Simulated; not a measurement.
## Run report: BiP, single-point calculation

The run: single-point calculation of BiP (F-43m, 2 atoms in the cell). Method and program: DFT PBEsol, scalar-relativistic, plane waves, PAW, no spin polarisation.

The structure was built on a prototype by a generator; it need not be a known phase.

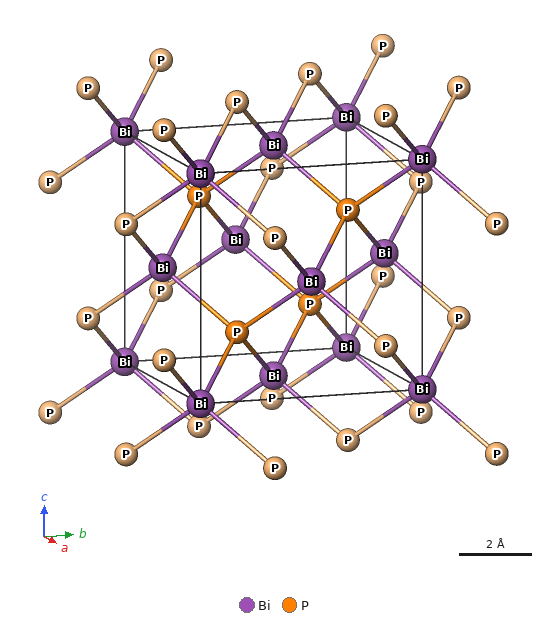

*The input geometry (ball-and-stick view of the cell 4 times as large as that of the calculation, set on its symmetry axes, seen slightly off an axis; neighbours outside the cell are drawn fainter). An atom can appear more than once, as a periodic image.*

The input:
```yaml
crystal:
  lattice:
    - [0.0, 3.2590105966, 3.2590105966]
    - [3.2590105966, 0.0, 3.2590105966]
    - [3.2590105966, 3.2590105966, 0.0]
  atoms:
    - { symbol: Bi, position: [0.0, 0.0, 0.0] }
    - { symbol: P, position: [0.25, 0.25, 0.25] }
basis:
  ecutwfc: 420
  ecutrho_ratio: 4
kpoints:
  mp_grid: { grid: [10, 10, 10] }
hamiltonian:
  xc: pbesol
scf:
  occupations: { method: gaussian, width: 0.05 }
output:
  forces: true
  stress: true
  eigenvalues: true
```

Machine: 4 threads of Arm Neoverse V1, 24 GiB of memory available, shared host.

Command:
```bash
dft run input.yaml --threads 4 --pin off --max-ram 8192MiB --backend cpu --events-out ev --progress --plain --runs-dir out
```

What the program printed:
```
Engine: dft, aarch64-unknown-linux-gnu
Pseudopotentials: kind: paw
Pseudopotential: Bi, paw, valence charge 15, recommended cutoff 420 eV (normal), Bi.paw
Pseudopotential: P, paw, valence charge 5, recommended cutoff 420 eV (normal), P.paw
Functional definition: PBEsol
  exchange = pbesol_x
  correlation = pbesol_c
Crystal: 2 atoms, lattice volume = 69.229 Å³
Basis set: ecut = 420 eV, 1363 PW (Γ), exchange–correlation on 64×64×64 points (8 copies of the dense FFT grid, shifted against one another)
Bands: 14, of which v1, the nominal top of the filled ones, is band 10 counted from 1 (9 counted from 0)
Symmetry: 24 space group operations
Space group: F-43m (ITA 216), of the structure as read, at distance tolerance 4.1e-5 Å
k-points: 47 of 1000 (time reversal used)
Non-local potential: Bi, projectors of the file, l = 0: 2, l = 1: 2, l = 2: 2, l = 3: 2
Non-local potential: P, projectors of the file, l = 0: 2, l = 1: 2, l = 2: 2
PAW form: soft (Blöchl's): semilocal exchange-correlation on the pseudo side does not see the compensation charge
PAW frozen core: Bi, regenerated for the run's functional, and the local potential with it (the file was generated under x = pbe(κ = 0.804, μ = 0.2195149727645171), c = pbe(β = 0.06672455060314922))
PAW frozen core: P, regenerated for the run's functional, and the local potential with it (the file was generated under x = pbe(κ = 0.804, μ = 0.2195149727645171), c = pbe(β = 0.06672455060314922))
PAW one-centre angular grid: Bi, 590 points (default); XC on 64 Gauss nodes
PAW one-centre angular grid: P, 110 points (default); XC on 64 Gauss nodes
Initial density: superposition of atomic densities (neutral atoms: chi_scale 0, normalization atom), corrected by the library's trained network
Initial wavefunctions: pseudopotential atomic-orbital guess
Functional: x = pbesol(κ = 0.804, μ = 0.12345679012345678), c = pbesol(β = 0.046)
SCF iter   1: F=—  HF=-12981.199178 eV  |F-HF|=—  |Δ(HF+E_count)|=         —  Δρ=2.09e-3  dr2=5.67e-3  ethr=1.77e-3  ⟨swp⟩=6.6  Hψ=4075  notcnv=0
preconditioner: auto → LDOS  [metal: Δε(μ)=0.037 eV  Ē_g=8.690 eV  σ=0.050 eV  W_gap=0.38  n_scr=14 (ndim 8)  ℏωp=14.1 eV  f_vac=0.033  D(μ)=1.17/eV (n_scr^D=8)  β→1.0]
SCF iter   2: F=—  HF=-12981.196823 eV  |F-HF|=—  |Δ(HF+E_count)|=   2.36e-3  Δρ=2.54e-4  dr2=4.37e-5  ethr=2.83e-5  ⟨swp⟩=2.4  Hψ=1500  notcnv=0  defer=1
SCF iter   3: F=—  HF=-12981.196857 eV  |F-HF|=—  |Δ(HF+E_count)|=   3.35e-5  Δρ=6.95e-5  dr2=5.40e-6  ethr=2.18e-7  ⟨swp⟩=2.8  Hψ=1190  notcnv=0  defer=1
SCF iter   4: F=—  HF=-12981.196856 eV  |F-HF|=—  |Δ(HF+E_count)|=   5.10e-7  Δρ=2.24e-5  dr2=5.99e-7  ethr=2.70e-8  ⟨swp⟩=2.1  Hψ=1128  notcnv=0  defer=1
iter 5 did not close the SCF: its close was put off for the readings that it lacked (scf_convergence_deferred on its scf_iter line)
SCF iter   5: F=-12981.196856 eV  HF=-12981.196856 eV  |F-HF|=1.81e-8  |Δ(HF+E_count)|=   3.61e-8  Δρ=7.30e-6  dr2=5.65e-8  ethr=2.99e-9  ⟨swp⟩=2.0  Hψ=1125  notcnv=0  defer=1
SCF iter   6: F=-12981.196856 eV  HF=-12981.196856 eV  |F-HF|=4.66e-10  |Δ(HF+E_count)|=   1.42e-9  Δρ=1.98e-6  dr2=5.35e-9  ethr=2.83e-10  ⟨swp⟩=4.3  Hψ=3387  notcnv=0
SCF 1 converged in 6 iterations: F = -12981.196856 eV  dr2 = 5.35e-9
  greatest PAW one-centre occupation: 0.988 electrons in one spin orbital (limit 2), on the Bi atom at site 0 (counted from 0), in its partial waves of l = 2
SCF converged after 6 iterations
Free energy (F): -12981.196856 eV
Harris-Foulkes:  -12981.196856 eV  (|F-HF|=4.66e-10)
Internal energy: -12981.195293 eV  (E = F + TS)
E sigma→0 (E₀):  -12981.196075 eV
Entropy (-TS):   -0.001563 eV (-0.781 meV/atom)
Fermi energy:    6.001803 eV
--- Per-component energies (eV) ---
  E_band       = -164.913912
  E_kinetic    = 368.555576
  E_local      = -1916.637585  (includes V_loc(G=0)·N_el)
  E_nonlocal   = 596.713704
  E_hartree    = 641.546709
  E_xc         = -209.424879
  E_vxc        = -202.268774  (∫ρ·V_xc dr)
  E_paw        = -11063.098563  (= ΣΔE_a)
  E_vpaw       = -294.371779  (= ΣTr[D̂ρ^β])
  E_aug_tail   = -0.000458  (compensation charges beyond the density's cutoff)
  E_ewald      = -1398.985644
  E_core_change = 0.135848  (= ΣΔE_core)
  E_smearing   = -0.001563  (= −TS)
  E_closure    = -0.000000  (closes the sum)
  Σ components = -12981.196856   (vs F -12981.196856, Δ=0.00e0)
--- Forces (eV/Å), atoms counted from 1 ---
  atom   1  Bi    -0.00000000     0.00000000     0.00000000
  atom   2  P      0.00000000     0.00000000     0.00000000
  max |Σ_I F_I| component: 5.92e-16 eV/Å
--- Stress (GPa, compression-positive) ---
       -2.166644       0.000000      -0.000000
       -0.000000      -2.166644       0.000000
       -0.000000       0.000000      -2.166644
  P = ⅓ Tr σ = -2.1666 GPa (-21.666 kbar)
--- Band table (eV; the first three rows and the last of 47) ---
  k-point 0: bands = ["-16.9730", "-16.9730", "-16.9730", "-16.9510", "-16.9510", "-6.8659", "-0.2145", "4.3019", "4.3019", "4.3019", "6.8929", "6.8929", "6.8929", "10.0881"]
  k-point 1: bands = ["-16.9732", "-16.9725", "-16.9725", "-16.9509", "-16.9509", "-6.7899", "-0.4824", "4.1875", "4.1875", "4.2588", "7.0040", "7.0561", "7.0561", "10.5414"]
  k-point 2: bands = ["-16.9735", "-16.9710", "-16.9710", "-16.9507", "-16.9507", "-6.5705", "-1.1422", "3.9384", "3.9384", "4.0618", "7.4133", "7.4133", "7.5238", "11.4379"]
  k-point 46: bands = ["-16.9771", "-16.9660", "-16.9610", "-16.9527", "-16.9481", "-4.9300", "-3.8048", "2.1459", "2.2167", "6.2657", "7.0818", "8.7827", "9.6571", "11.8795"]
```

Results in brief:

- outcome: converged
- space group (tolerance 0.01 Å): F-43m (216)
- electrons treated: 20
- free energy: −12981.1969 eV
- Fermi energy: 6.002 eV
- gap on the k-point mesh: none (metallic)
- pressure: −2.17 GPa
- largest force (length of the vector): under 0.001 eV/Å
- wall time: 1.5 s (CPU time 5.2 s)
- peak memory: 0.39 GiB

Notes:

Spin–orbit coupling is left out, which matters for Bi.
